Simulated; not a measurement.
C₂H₃S (charge +1): molecular dynamics (part 3 of 3)

The same run, continued: C₂H₃S, charge +1; UKS BLYP-D4/STO-3G. It belongs to a series of runs on one base structure; here: dynamics from the start.

Geometry of the input (Å):
```
C  -0.6692  0.0173  -0.8469
C  0.1555  -0.2059  0.1593
S  1.1799  -0.6779  1.3711
H  -1.7822  0.0170  -0.7030
H  -0.2867  0.2400  -1.8782
H  1.4026  0.6094  1.8977
```

**What the program printed, continued**
```
md step   251: t =   125.50 fs  T =  4991.7 K  F+E_penalty+E_count = -12799.87167319 eV  E_kin = 3.871397 eV  (30 SCF iters, 3 dispersion substeps)
md step   252: t =   126.00 fs  T =  5536.1 K  F+E_penalty+E_count = -12800.16580352 eV  E_kin = 4.293567 eV  (30 SCF iters, 3 dispersion substeps)
md step   253: t =   126.50 fs  T =  6046.3 K  F+E_penalty+E_count = -12800.47231256 eV  E_kin = 4.689239 eV  (30 SCF iters, 3 dispersion substeps)
md step   254: t =   127.00 fs  T =  6666.2 K  F+E_penalty+E_count = -12800.74004128 eV  E_kin = 5.170010 eV  (30 SCF iters, 3 dispersion substeps)
md step   255: t =   127.50 fs  T =  6991.7 K  F+E_penalty+E_count = -12800.92447077 eV  E_kin = 5.422445 eV  (30 SCF iters, 3 dispersion substeps)
md step   256: t =   128.00 fs  T =  6736.1 K  F+E_penalty+E_count = -12800.98587116 eV  E_kin = 5.224243 eV  (31 SCF iters, 3 dispersion substeps)
md step   257: t =   128.50 fs  T =  6842.4 K  F+E_penalty+E_count = -12800.91316071 eV  E_kin = 5.306696 eV  (30 SCF iters, 3 dispersion substeps)
md step   258: t =   129.00 fs  T =  5885.5 K  F+E_penalty+E_count = -12800.72781923 eV  E_kin = 4.564592 eV  (30 SCF iters, 3 dispersion substeps)
md step   259: t =   129.50 fs  T =  5418.3 K  F+E_penalty+E_count = -12800.46688717 eV  E_kin = 4.202238 eV  (31 SCF iters, 3 dispersion substeps)
md step   260: t =   130.00 fs  T =  5047.5 K  F+E_penalty+E_count = -12800.17209418 eV  E_kin = 3.914624 eV  (30 SCF iters, 3 dispersion substeps)
md step   261: t =   130.50 fs  T =  4767.6 K  F+E_penalty+E_count = -12799.88362748 eV  E_kin = 3.697577 eV  (30 SCF iters, 3 dispersion substeps)
md step   262: t =   131.00 fs  T =  4324.3 K  F+E_penalty+E_count = -12799.65866462 eV  E_kin = 3.353730 eV  (30 SCF iters, 3 dispersion substeps)
md step   263: t =   131.50 fs  T =  4058.8 K  F+E_penalty+E_count = -12799.58923198 eV  E_kin = 3.147855 eV  (30 SCF iters, 3 dispersion substeps)
md step   264: t =   132.00 fs  T =  4200.6 K  F+E_penalty+E_count = -12799.69007517 eV  E_kin = 3.257856 eV  (30 SCF iters, 3 dispersion substeps)
md step   265: t =   132.50 fs  T =  3986.3 K  F+E_penalty+E_count = -12799.88674063 eV  E_kin = 3.091600 eV  (28 SCF iters, 3 dispersion substeps)
these checks for a lower state are left out or cut short: starts, cluster_reference, orbital_swaps, neighbouring_geometries, increment
299 factors; integrals over basis functions are off by at most 1.9e-5 eV
mean field -12799.88768717 eV, -470.3871964279 hartree, gradient 2.1e-5 eV, S^2 0.000000; 0 other end points of the search recorded, 0 dependent functions left out
the calculation of the forces begins
reference -12799.88790601 eV, -470.3872044703 hartree; 15, 15 occupied and 7, 7 virtual orbitals, 299 factors
299 factors; integrals over basis functions are off by at most 1.9e-5 eV
mean field evaluation 2112: about -12799.3850 eV, gradient 9.1e0 eV
mean field -12799.88768717 eV, -470.3871964279 hartree, gradient 2.1e-5 eV, S^2 0.000000; 1 other end points of the search recorded, 0 dependent functions left out
the calculation of the forces begins
reference -12799.88790601 eV, -470.3872044703 hartree; 15, 15 occupied and 7, 7 virtual orbitals, 299 factors
md step   266: t =   133.00 fs  T =  3763.0 K  F+E_penalty+E_count = -12800.05514131 eV  E_kin = 2.918430 eV  (28 SCF iters, 3 dispersion substeps)
```

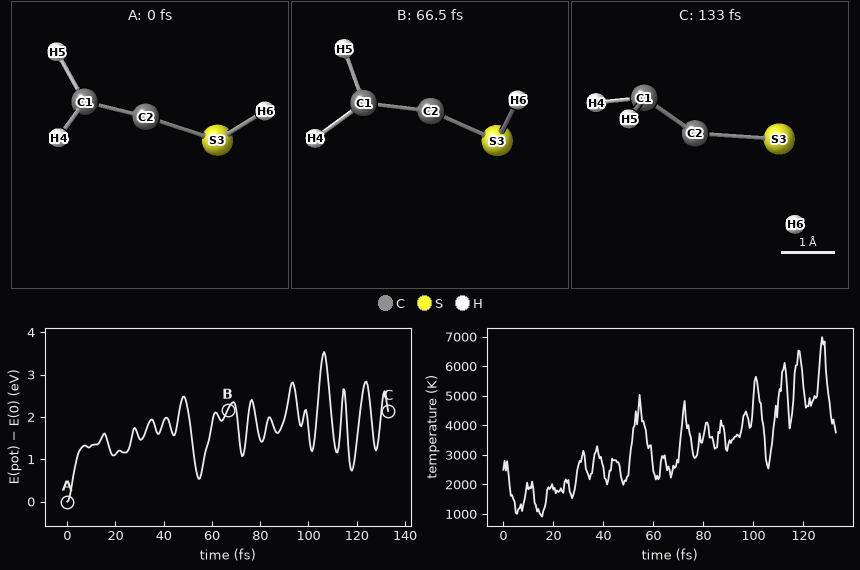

Fig. 1: Frames of the molecular dynamics (ball-and-stick, seen at a tilt) above the curves, on which the letters mark them. The trajectory kept here has 267 frames over 133 fs. The temperature starts at 2500 K, ranges from 913 to 6992 K and averages 4252 K over the second half. The potential energy ends 2.142 eV above its first value. After an unweighted best fit of the last frame on the first, the root-mean-square displacement is 0.27 Å, and H6 has moved furthest (0.45 Å).

```
Total energy: -12800.05536015 eV, -470.3933582965 hartree
Atom 0 at    -0.459799    -0.163614    -0.336054 Å, force    -1.614602     3.024508     3.133148 eV/Å
Atom 1 at    -0.566648    -0.195534     1.021470 Å, force     1.635561     1.052524     2.407909 eV/Å
Atom 2 at     0.104249     0.037250     2.641616 Å, force    -3.190519    -0.361710    -0.401394 eV/Å
Atom 3 at    -0.827235    -0.996438    -0.797277 Å, force    -0.250261    -5.147200    -2.349568 eV/Å
Atom 4 at    -1.131088     0.562783    -0.873529 Å, force     0.933590     1.557841     0.104146 eV/Å
Atom 5 at    -1.193360     0.008498     3.725991 Å, force     2.486231    -0.125963    -2.894241 eV/Å
Dipole moment:    -0.370601    -0.013812     0.065738 e Å
```

**Trajectory as extended XYZ (Å, eV, eV/Å), 16 of the 267 frames kept, from step=0 to step=266**
```
6
Properties=species:S:1:pos:R:3:forces:R:3 step=0 time_fs=0.0 energy=-12802.19743 temperature=2500.0
C    -0.6692    0.0173   -0.8469   -0.0005   0.0013  -0.0007
C     0.1555   -0.2059    0.1593    0.0020  -0.0034   0.0006
S     1.1799   -0.6779    1.3711   -0.0020   0.0015  -0.0020
H    -1.7822    0.0170   -0.7030   -0.0004   0.0000   0.0014
H    -0.2867    0.2400   -1.8782    0.0006  -0.0002  -0.0008
H     1.4026    0.6094    1.8977    0.0004   0.0007   0.0014
6
Properties=species:S:1:pos:R:3:forces:R:3 step=18 time_fs=9.0 energy=-12800.92079 temperature=1751.4
C    -0.6281    0.0115   -0.8607   -0.4182  -2.0320   1.9773
C     0.2141   -0.0792    0.1735   -2.1094  -0.5908  -1.7925
S     1.1372   -0.7195    1.3352    1.8517   4.0497   1.8265
H    -1.6787   -0.5049   -0.7062    1.2199   1.6181  -0.6982
H    -0.0468    0.0665   -1.7882   -0.3811   0.3946  -1.5284
H     1.4447    0.8438    1.7217   -0.1629  -3.4396   0.2153
6
Properties=species:S:1:pos:R:3:forces:R:3 step=35 time_fs=17.5 energy=-12800.93533 temperature=1804.4
C    -0.5833   -0.1050   -0.9111    0.2056  -0.7192  -4.2709
C     0.1774   -0.0340    0.1170    0.5571  -1.3774   1.0617
S     1.0825   -0.7224    1.3144   -0.4103  -3.4810  -0.8065
H    -1.5944   -0.5479   -0.8355   -0.9512   0.5915  -0.2829
H    -0.0208   -0.0794   -1.9656   -1.3731   0.2112   1.5783
H     1.3392    0.4909    1.5394    1.9719   4.7750   2.7202
6
Properties=species:S:1:pos:R:3:forces:R:3 step=53 time_fs=26.5 energy=-12800.73496 temperature=1772.2
C    -0.6107   -0.2476   -1.0018    5.1714   1.6174   2.1237
C     0.2164   -0.0507    0.0955   -2.9137  -1.4897  -2.7325
S     1.0284   -0.7260    1.3339    1.9054   4.0011   2.0233
H    -1.6445   -0.2653   -1.0025   -4.0097  -0.2587   0.5369
H    -0.1936    0.1099   -1.9482    0.6057  -0.2088  -1.2100
H     1.4481    0.8497    1.9126   -0.7592  -3.6613  -0.7415
6
Properties=species:S:1:pos:R:3:forces:R:3 step=71 time_fs=35.5 energy=-12800.27515 temperature=2384.0
C    -0.5315   -0.2664   -1.0115   -3.3632   3.9272  -2.9756
C     0.2541   -0.0883    0.0489   -0.8523   0.9479  -0.5654
S     1.0238   -0.6489    1.3732   -0.8817  -6.3838  -1.9957
H    -1.7930    0.0960   -0.9836    3.5074  -1.7018   0.6850
H    -0.2936    0.1140   -2.1597    0.3274  -1.5498   2.5581
H     1.4751    0.1811    2.2229    1.2624   4.7602   2.2936
6
Properties=species:S:1:pos:R:3:forces:R:3 step=89 time_fs=44.5 energy=-12800.62630 temperature=2823.1
C    -0.5459   -0.0861   -1.0471    0.4653   0.2876  -0.2648
C     0.2171   -0.1044    0.0363    2.8108   0.2271   1.5987
S     0.9821   -0.6266    1.4753    0.2880   0.1292   0.3534
H    -1.4807    0.0328   -0.4375   -1.7936   0.1110  -1.1677
H    -0.4192   -0.0586   -2.2170   -0.2153  -0.0985   2.0722
H     1.6516    0.4037    2.4970   -1.5551  -0.6564  -2.5918
6
Properties=species:S:1:pos:R:3:forces:R:3 step=106 time_fs=53.0 energy=-12801.31161 temperature=4478.3
C    -0.6372    0.0122   -1.0158    0.3171  -1.6021   6.0157
C     0.2336   -0.1022    0.0955   -1.8293   0.0474  -2.6115
S     0.9058   -0.5873    1.5860    0.0698   1.2143  -1.0920
H    -1.7176   -0.1373   -0.4221    1.9054   0.8046  -2.1431
H    -0.4817   -0.1285   -2.1179    0.0586   0.3105   0.2049
H     1.4008    0.7011    2.0313   -0.5216  -0.7747  -0.3740
6
Properties=species:S:1:pos:R:3:forces:R:3 step=124 time_fs=62.0 energy=-12800.10789 temperature=2178.1
C    -0.6172   -0.0013   -0.7991   -7.3419  -1.0731  -8.2286
C     0.1445   -0.0979    0.1535    2.7494  -2.8239   6.0034
S     0.8130   -0.5044    1.6774   -0.1462   0.2219  -1.8708
H    -1.8141   -0.3302   -0.9590    2.2927   1.3210   1.6955
H    -0.4506   -0.0095   -1.9247    1.1342   0.4112   0.4156
H     1.1359    0.7725    1.3373    1.3119   1.9428   1.9848
6
Properties=species:S:1:pos:R:3:forces:R:3 step=142 time_fs=71.0 energy=-12800.51564 temperature=3694.1
C    -0.7756   -0.0088   -0.7783   10.2681   0.5032   2.7973
C     0.0428   -0.2055    0.3371   -5.4937   0.2005  -4.8271
S     0.7574   -0.4543    1.7654    2.4411   1.0536   0.9224
H    -1.6742   -0.4225   -0.9656   -5.4997  -1.2825  -0.7438
H     0.0243    0.0364   -1.6335   -1.4503  -0.0448   0.2450
H     1.3583    0.8367    1.4701   -0.2655  -0.4301   1.6062
6
Properties=species:S:1:pos:R:3:forces:R:3 step=160 time_fs=80.0 energy=-12800.74281 temperature=3615.2
C    -0.7078    0.0097   -0.7588   -1.2145  -2.0664   1.5520
C    -0.2498   -0.3469    0.4496    2.0562   2.0936   1.6270
S     0.7283   -0.4259    1.8412    0.7109  -0.7097  -0.0150
H    -1.7849   -0.4081   -0.8909    0.8807   1.4873  -0.9338
H     0.1514    0.2209   -1.4380   -0.4067  -0.1674  -1.2131
H     1.4663    0.8461    2.2101   -2.0267  -0.6374  -1.0171
6
Properties=species:S:1:pos:R:3:forces:R:3 step=177 time_fs=88.5 energy=-12800.47731 temperature=3737.8
C    -0.6889   -0.0758   -0.6834   -3.0800   0.8257   0.7420
C    -0.4203   -0.3618    0.6772   -0.5928   2.8283  -6.4071
S     0.7007   -0.3755    1.8459    1.7063  -3.0727   1.7475
H    -1.8421    0.0515   -1.2636    3.3138  -1.0423   2.3028
H     0.0758    0.3735   -1.4724   -0.4793  -1.0184   1.7842
H     0.7850    0.8130    2.5399   -0.8681   1.4793  -0.1694
6
Properties=species:S:1:pos:R:3:forces:R:3 step=195 time_fs=97.5 energy=-12800.33072 temperature=4347.3
C    -0.7229   -0.0771   -0.6080   -0.1985  -0.4406   1.5691
C    -0.5406   -0.2608    0.6594    3.0761  -0.4681   2.4535
S     0.6620   -0.3488    1.9191   -4.3290   3.0507   0.5409
H    -1.4216   -0.1482   -1.3539   -4.1073  -1.2124  -2.2203
H     0.0457    0.3808   -1.1452    3.4096   1.9175  -1.1793
H    -0.1006    0.9579    2.6146    2.1491  -2.8471  -1.1640
6
Properties=species:S:1:pos:R:3:forces:R:3 step=213 time_fs=106.5 energy=-12798.66216 temperature=2817.3
C    -0.7806   -0.0271   -0.5490    1.8586  -2.3725   0.9774
C    -0.5473   -0.1790    0.8175   -1.5832  -0.5379  -6.8909
S     0.5017   -0.2778    2.0569    3.2277  -3.5280   0.0393
H    -1.4542   -0.8338   -1.5412    2.3390   3.3468   3.6390
H     0.3773    0.5735   -0.5873   -3.2818  -0.9663  -1.6249
H    -0.2697    0.5676    2.5641   -2.5603   4.0580   3.8601
6
Properties=species:S:1:pos:R:3:forces:R:3 step=231 time_fs=115.5 energy=-12799.92226 temperature=4403.4
C    -0.7079   -0.0599   -0.4120    3.8908   6.8761  -2.2722
C    -0.6464   -0.1291    0.7942    2.9118  -0.3459  12.8478
S     0.3227   -0.2016    2.2245   -3.2857   1.3286   0.2466
H    -1.1054   -0.6862   -0.9637   -5.5919  -7.8063  -7.9108
H    -0.0273    0.6919   -0.7982    0.5554   1.3316  -1.3283
H    -0.6035    0.6173    3.1418    1.5196  -1.3840  -1.5831
6
Properties=species:S:1:pos:R:3:forces:R:3 step=248 time_fs=124.0 energy=-12799.36172 temperature=4870.3
C    -0.5528   -0.0688   -0.4089   -3.5795  -1.8707   0.2122
C    -0.5876   -0.1817    1.0379   -1.9697   1.8916  -9.0478
S     0.1755   -0.1097    2.4151    7.4760  -2.4197  -0.5954
H    -1.2122   -1.0827   -1.1253    2.5253   3.2048   2.6576
H    -0.5681    0.9645   -1.1801    0.4397  -2.7074   2.9007
H    -0.5924    0.2962    3.3080   -4.8919   1.9013   3.8727
6
Properties=species:S:1:pos:R:3:forces:R:3 step=266 time_fs=133.0 energy=-12800.05514 temperature=3763.0
C    -0.4598   -0.1636   -0.3361   -1.6146   3.0245   3.1331
C    -0.5666   -0.1955    1.0215    1.6356   1.0525   2.4079
S     0.1042    0.0372    2.6416   -3.1905  -0.3617  -0.4014
H    -0.8272   -0.9964   -0.7973   -0.2503  -5.1472  -2.3496
H    -1.1311    0.5628   -0.8735    0.9336   1.5578   0.1041
H    -1.1934    0.0085    3.7260    2.4862  -0.1260  -2.8942
```

**Summary**

- outcome: finished
- mean temperature over the second half: 4252 K
- trajectory: 266 steps, 133 fs
- ensemble: nvt_langevin
- temperature in the input: 3000.0 K
- time step: 0.5 fs
- potential energy (last step): −12800.0554 eV
- mean-field energy (last step): −12799.8879 eV
- largest force (length of the vector) (last step): 5.664 eV/Å
- wall time: 4.7 min
- peak memory: 0.18 GiB

**Notes**

So short a trajectory is not equilibrated. The logged temperature at the start can lie below the typed one, since it is counted over all degrees of freedom. The mean temperature stays far from the 3000 K of the thermostat over the second half: the run isn't equilibrated.

Hardware: one thread of Arm Neoverse V1. The host was shared with other jobs. The program was a development build.
